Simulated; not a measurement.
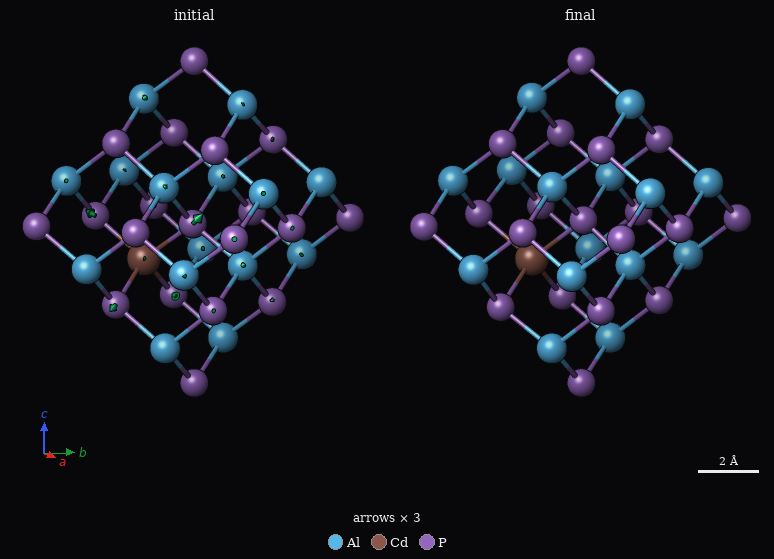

The structure of a defect cell of composition Al30Cd2P32 before (left) and after (right) a relaxation, at one scale. The green arrows give the displacements, 3 times their true length.

Style: ball-and-stick. Shown: the atoms within 5.8 Å of the atom that moves most (axes of the cell of the calculation (origin shifted)), slightly off an axis.

The atoms of the start lie slightly off their symmetric places, so part of the fall in energy undoes that.

Computed with DFT, PBEsol, PAW, plane waves. Settings: plane-wave cutoff 420 eV; k-point mesh 1 × 1 × 1; mesh shifted by (0.25, 0.25, 0.25); collinear spin; atoms relaxed in a fixed cell; force threshold 0.03 eV/Å; at most 80 steps.

**Describe what moved and what it gained.**

The energy falls by 1.295 eV per cell of the calculation in 3 geometry steps. The largest force component goes from 1.6 to 0.014 eV/Å. A P atom moves most: 0.19 Å roughly along [1 1 1]. By element the largest moves are P 0.19 Å, Al 0.08 Å, Cd 0.03 Å. The lattice vectors keep their values. Some distances before and after: Cd–P 2.328 → 2.516 Å, Cd–P 2.307 → 2.474 Å, Cd–P 2.390 → 2.517 Å, Al–P 2.414 → 2.334 Å. Among the angles between lasting bonds that change: Al–P–Cd 111.9° → 107.2°, Al–P–Al 108.1° → 111.6°, P–Al–P 110.0° → 106.8°. Cost: 7.3 s on 1 × NVIDIA GB300 Max-Q with 8 threads of Arm Neoverse-V2, peak memory 2 GiB.
